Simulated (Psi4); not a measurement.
**NH3: optimise calculation**

System: NH3.
Method: MP2/def2-SVP, RHF (Psi4 1.11).

The geometry comes from this level: GFN2-xTB.

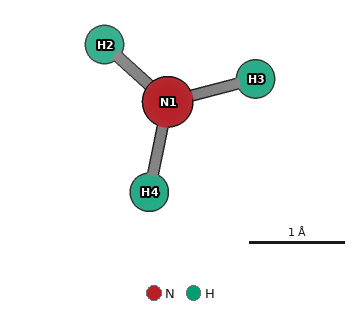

Fig. 1: The structure (ball-and-stick view, seen on its broad side; atoms are numbered from 1 in the order of the input). Bond lengths as drawn: H–N 1.01 Å.

## The input (job.dat)
```
memory 1.6 GB

molecule {
  0 1
  N     -0.068160     0.242830     0.108060
  H      0.491930    -0.300470     0.753380
  H     -0.891960    -0.300620    -0.118350
  H      0.468190     0.358250    -0.743090
  units angstrom
  symmetry c1
}

set basis def2-SVP
set puream true
set scf_type pk
set num_frozen_docc 1
set mp2_type conv
set g_convergence gau_tight
set geom_maxiter 50

e_tot = optimize("mp2")
```

Machine: 1 thread of Intel Xeon (Sapphire Rapids), 16 GiB of memory available, shared host.

Run as:
```bash
psi4 -n 1 job.dat job.out
```

## Output
```
Psi4 1.11 release

gradient() will perform analytic gradient computation.

   => Loading Basis Set <=

    Name: DEF2-SVP
    Role: ORBITAL
    Keyword: BASIS

         ---------------------------------------------------------
                                   SCF
                              RHF Reference
                        1 Threads,   1525 MiB Core
         ---------------------------------------------------------

  ==> Geometry <==

    Molecular point group: c1
    Full point group: C1

    Geometry (in Angstrom), charge = 0, multiplicity = 1:

       Center              X                  Y                   Z               Mass
    ------------   -----------------  -----------------  -----------------  -----------------
         N           -0.016137939353     0.057494368515     0.025584884485    14.003074004430
         H            0.543952060647    -0.485805631485     0.670904884485     1.007825032230
         H           -0.839937939353    -0.485955631485    -0.200825115515     1.007825032230
         H            0.520212060647     0.172914368515    -0.825565115515     1.007825032230

  Running in c1 symmetry.

  Rotational constants: A =     10.03322  B =     10.02916  C =      6.25425 [cm^-1]
  Rotational constants: A = 300788.25435  B = 300666.54086  C = 187497.68121 [MHz]
  Nuclear repulsion =   11.945306870429269

  Charge       = 0
  Multiplicity = 1
  Electrons    = 10
  Nalpha       = 5
  Nbeta        = 5

  ==> Algorithm <==

  SCF Algorithm Type is PK.
  DIIS enabled.
  MOM disabled.
  Fractional occupation disabled.
  Guess Type is SAD.
  Energy threshold   = 1.00e-10
  Density threshold  = 1.00e-10
  Integral threshold = 1.00e-12

  ==> Primary Basis <==

  Basis Set: DEF2-SVP
    Blend: DEF2-SVP
    Number of shells: 15
    Number of basis functions: 29
    Number of Cartesian functions: 30
    Spherical Harmonics?: true
    Max angular momentum: 2

  ==> Integral Setup <==

  Using in-core PK algorithm.
   Calculation information:
      Number of atoms:                   4
      Number of AO shells:              15
      Number of primitives:             27
      Number of atomic orbitals:        30
      Number of basis functions:        29

      Integral cutoff                 1.00e-12
      Number of threads:                 1

  Performing in-core PK
  Using 189660 doubles for integral storage.
  We computed 7260 shell quartets total.
  Whereas there are 7260 unique shell quartets.

  ==> DiskJK: Disk-Based J/K Matrices <==

    J tasked:                  Yes
    K tasked:                  Yes
    wK tasked:                  No
    Memory [MiB]:             1144
    Schwarz Cutoff:          1E-12

  Minimum eigenvalue in the overlap matrix is 2.9533077655E-02.
  Reciprocal condition number of the overlap matrix is 6.5080066963E-03.
    Using symmetric orthogonalization.

  ==> Pre-Iterations <==

  SCF Guess: Superposition of Atomic Densities via on-the-fly atomic UHF (no occupation information).

   -------------------------
    Irrep   Nso     Nmo
   -------------------------
     A         29      29
   -------------------------
    Total      29      29
   -------------------------

  ==> Iterations <==

                        Total Energy        Delta E     RMS |[F,P]|

   @RHF iter SAD:   -55.66088548791445   -5.56609e+01   0.00000e+00
   @RHF iter   1:   -56.07267096897792   -4.11785e-01   1.35314e-02 ADIIS/DIIS
   @RHF iter   2:   -56.13186698673069   -5.91960e-02   6.85415e-03 ADIIS/DIIS
   @RHF iter   3:   -56.14814082287210   -1.62738e-02   8.48111e-04 ADIIS/DIIS
   @RHF iter   4:   -56.14868018471079   -5.39362e-04   1.27590e-04 ADIIS/DIIS
   @RHF iter   5:   -56.14869084619461   -1.06615e-05   2.46099e-05 DIIS
   @RHF iter   6:   -56.14869155862024   -7.12426e-07   5.24158e-06 DIIS
   @RHF iter   7:   -56.14869160770994   -4.90897e-08   1.13539e-06 DIIS
   @RHF iter   8:   -56.14869161005272   -2.34277e-09   2.26513e-07 DIIS
   @RHF iter   9:   -56.14869161012533   -7.26104e-11   2.78248e-08 DIIS
   @RHF iter  10:   -56.14869161012591   -5.82645e-13   2.13335e-09 DIIS
   @RHF iter  11:   -56.14869161012591    0.00000e+00   1.92912e-10 DIIS
   @RHF iter  12:   -56.14869161012594   -3.55271e-14   1.55607e-11 DIIS
  Energy and wave function converged.

  ==> Post-Iterations <==

    Orbital Energies [Eh]
    ---------------------

    Doubly Occupied:

       1A    -15.534138     2A     -1.117192     3A     -0.621476
       4A     -0.621346     5A     -0.417527

    Virtual:

       6A      0.177770     7A      0.270715     8A      0.270721
       9A      0.740987    10A      0.741200    11A      0.894870
      12A      0.990656    13A      1.096189    14A      1.096205
      15A      1.136277    16A      1.461393    17A      1.461624
      18A      1.876407    19A      1.978026    20A      2.086451
      21A      2.086609    22A      2.451820    23A      2.452083
      24A      2.759719    25A      3.177807    26A      3.177940
      27A      3.296553    28A      3.705304    29A      3.705531

    Final Occupation by Irrep:
              A
    DOCC [     5 ]
    NA   [     5 ]
    NB   [     5 ]

  @RHF Final Energy:   -56.14869161012594

   => Energetics <=

    Nuclear Repulsion Energy =             11.9453068704292686
    One-Electron Energy =                 -99.5646394092158999
    Two-Electron Energy =                  31.4706409286606927
    Total Energy =                        -56.1486916101259439

Computation Completed

Properties will be evaluated at   0.000000,   0.000000,   0.000000 [a0]

Properties computed using the SCF density matrix

 Multipole Moments:

 ------------------------------------------------------------------------------------
     Multipole            Electronic (a.u.)      Nuclear  (a.u.)        Total (a.u.)
 ------------------------------------------------------------------------------------

 L = 1.  Multiply by 2.5417464519 to convert [e a0] to [Debye]
 Dipole X            :         -0.0406940            0.2102521            0.1695581
 Dipole Y            :          0.1443776           -0.7490616           -0.6046840
 Dipole Z            :          0.0643737           -0.3333310           -0.2689573
 Magnitude           :                                                    0.6831769

 ------------------------------------------------------------------------------------

	total time  =          0 seconds =       0.00 minutes
 MINTS: Wrapper to libmints.

   Calculation information:
      Number of threads:                 1
      Number of atoms:                   4
      Number of AO shells:              15
      Number of SO shells:              15
      Number of primitives:             27
      Number of atomic orbitals:        30
      Number of basis functions:        29

      Number of irreps:                  1
      Integral cutoff                 1.00e-12
      Number of functions per irrep: [  29 ]

 OEINTS: Overlap, kinetic, potential, dipole, and quadrupole integrals
         stored in file 35.

      Computing two-electron integrals...done
      Computed 89780 non-zero two-electron integrals.
        Stored in file 33.

  Module OCC Options:
  ----------------------------------------------------------------------------
  ACTIVE                        => (empty)
  BASIS_RELATIVISTIC            => (empty)
  BENCH                         => (empty)
  CACHELEVEL                    => (empty)
  CCL_ENERGY                    => (empty)
  CC_MAXITER                    => (empty)
  CC_TYPE                       => (empty)
  CEPA_OS_SCALE                 => (empty)
  CEPA_SOS_SCALE                => (empty)
  CEPA_SS_SCALE                 => (empty)
  CEPA_TYPE                     => (empty)
  CI_TYPE                       => (empty)
  CUBEPROP_BASIS_FUNCTIONS      => (empty)
  CUBEPROP_FILEPATH             => (empty)
  CUBEPROP_ISOCONTOUR_THRESHOLD => (empty)
  CUBEPROP_ORBITALS             => (empty)
  CUBEPROP_TASKS                => (empty)
  CUBIC_BASIS_TOLERANCE         => (empty)
  CUBIC_BLOCK_MAX_POINTS        => (empty)
  CUBIC_GRID_OVERAGE            => (empty)
  CUBIC_GRID_SPACING            => (empty)
  CUTOFF                        => (empty)
  DDX                           => (empty)
  DEBUG                         => (empty)
  DERTYPE                       => FIRST           !
  DF_BASIS_CC                   => (empty)
  DIE_IF_NOT_CONVERGED          => (empty)
  DIIS_MAX_VECS                 => (empty)
  DIIS_MIN_VECS                 => (empty)
  DKH_ORDER                     => (empty)
  DOCC                          => (empty)
  DO_DIIS                       => (empty)
  DO_LEVEL_SHIFT                => (empty)
  DO_SCS                        => (empty)
  DO_SOS                        => (empty)
  E3_SCALE                      => (empty)
  EA_POLES                      => (empty)
  EKT_EA                        => (empty)
  EKT_IP                        => (empty)
  EP_EA_POLES                   => (empty)
  EP_IP_POLES                   => (empty)
  EP_MAXITER                    => (empty)
  EXTERNAL_POTENTIAL_SYMMETRY   => (empty)
  E_CONVERGENCE                 => 1e-08           !
  FREEZE_CORE                   => (empty)
  FREEZE_CORE_POLICY            => (empty)
  FROZEN_DOCC                   => (empty)
  FROZEN_UOCC                   => (empty)
  INTEGRAL_PACKAGE              => (empty)
  IP_POLES                      => (empty)
  LEVEL_SHIFT                   => (empty)
  LITERAL_CFOUR                 => (empty)
  LS_THC_BASIS_TOLERANCE        => (empty)
  LS_THC_DF                     => (empty)
  LS_THC_PRUNING_SCHEME         => (empty)
  LS_THC_RADIAL_POINTS          => (empty)
  LS_THC_SPHERICAL_POINTS       => (empty)
  LS_THC_S_EPSILON              => (empty)
  LS_THC_WEIGHTS_TOLERANCE      => (empty)
  MAT_NUM_COLUMN_PRINT          => (empty)
  MAX_MOGRAD_CONVERGENCE        => (empty)
  MAX_RADIAL_MOMENT             => (empty)
  MBIS_D_CONVERGENCE            => (empty)
  MBIS_MAXITER                  => (empty)
  MBIS_PRUNING_SCHEME           => (empty)
  MBIS_RADIAL_POINTS            => (empty)
  MBIS_SPHERICAL_POINTS         => (empty)
  MOGRAD_DAMPING                => (empty)
  MOLDEN_WITH_VIRTUAL           => (empty)
  MO_MAXITER                    => (empty)
  MO_READ                       => (empty)
  MO_STEP_MAX                   => (empty)
  MO_WRITE                      => (empty)
  MP2_OS_SCALE                  => (empty)
  MP2_SOS_SCALE                 => (empty)
  MP2_SOS_SCALE2                => (empty)
  MP2_SS_SCALE                  => (empty)
  MP2_TYPE                      => CONV            !
  MP_TYPE                       => (empty)
  NAT_ORBS                      => (empty)
  NUM_FROZEN_DOCC               => 1               !
  NUM_FROZEN_UOCC               => (empty)
  NUM_GPUS                      => (empty)
  OCC_ORBS_PRINT                => (empty)
  OEPROP                        => (empty)
  OPT_METHOD                    => (empty)
  ORBITAL_OPTIMIZER_PACKAGE     => (empty)
  ORB_OPT                       => FALSE           !
  ORB_RESP_SOLVER               => (empty)
  ORTH_TYPE                     => (empty)
  OS_SCALE                      => (empty)
  PARENT_SYMMETRY               => (empty)
  PCG_BETA_TYPE                 => (empty)
  PCG_CONVERGENCE               => (empty)
  PCG_MAXITER                   => (empty)
  PCM                           => (empty)
  PE                            => (empty)
  PRINT                         => (empty)
  PRINT_NOONS                   => (empty)
  PROPERTIES                    => (empty)
  PROPERTIES_ORIGIN             => (empty)
  PUREAM                        => TRUE            !
  QC_MODULE                     => (empty)
  RAS1                          => (empty)
  RAS2                          => (empty)
  RAS3                          => (empty)
  RAS4                          => (empty)
  RELATIVISTIC                  => (empty)
  RELAXED                       => (empty)
  REMP_A                        => (empty)
  RESTRICTED_DOCC               => (empty)
  RESTRICTED_UOCC               => (empty)
  RMS_MOGRAD_CONVERGENCE        => (empty)
  R_CONVERGENCE                 => (empty)
  SCF_TYPE                      => PK              !
  SCREENING                     => (empty)
  SCS_TYPE                      => (empty)
  SOCC                          => (empty)
  SOS_TYPE                      => (empty)
  SPIN_SCALE_TYPE               => NONE            !
  SS_SCALE                      => (empty)
  SYMMETRIZE                    => (empty)
  TPDM_ABCD_TYPE                => (empty)
  WFN                           => (empty)
  WFN_TYPE                      => OMP2            !
  WRITER_FILE_LABEL             => (empty)
  ZORA_BASIS_TOLERANCE          => (empty)
  ZORA_NR_DEBUG                 => (empty)
  ZORA_PRUNING_SCHEME           => (empty)
  ZORA_RADIAL_POINTS            => (empty)
  ZORA_SPHERICAL_POINTS         => (empty)

 ==============================================================================
 ==============================================================================
 ==============================================================================

                             MP2

 ==============================================================================
 ==============================================================================
 ==============================================================================

	MO spaces per irreps...

	IRREP   FC    OCC   VIR  FV
	==============================
	   A     1     4    24    0
	==============================

	Memory is   1600 MB
	Cost of iabc is      0 MB
	Cost of abcd is      0 MB
	Switching to the incore algorithm for iabc..
	Switching to the incore algorithm for abcd..

RuntimeError: Frozen core/virtual not implemented in OCC module analytic gradients

Printing out the relevant lines from the Psithon --> Python processed input file:
    core.set_global_option("SCF_TYPE", "pk")
    core.set_global_option("NUM_FROZEN_DOCC", 1)
    core.set_global_option("MP2_TYPE", "conv")
    core.set_global_option("G_CONVERGENCE", "gau_tight")
    core.set_global_option("GEOM_MAXITER", 50)
--> e_tot = optimize("mp2")

!-----------------------------------------------------------------------!
!                                                                       !
!  Frozen core/virtual not implemented in OCC module analytic gradients !
!                                                                       !
!-----------------------------------------------------------------------!

    Psi4 run time: 0:00:01.06
```

## What the run reported

```csv
quantity,value
outcome,refused by the program
```

## What went wrong

The program refused the input: “Frozen core/virtual not implemented in OCC module analytic gradients”

Timing: the Psi4 run behind this (4 atoms in its input) lasted 2 s of wall time on one thread of Intel Xeon Platinum 8488C (Sapphire Rapids). The machine was shared with other jobs.
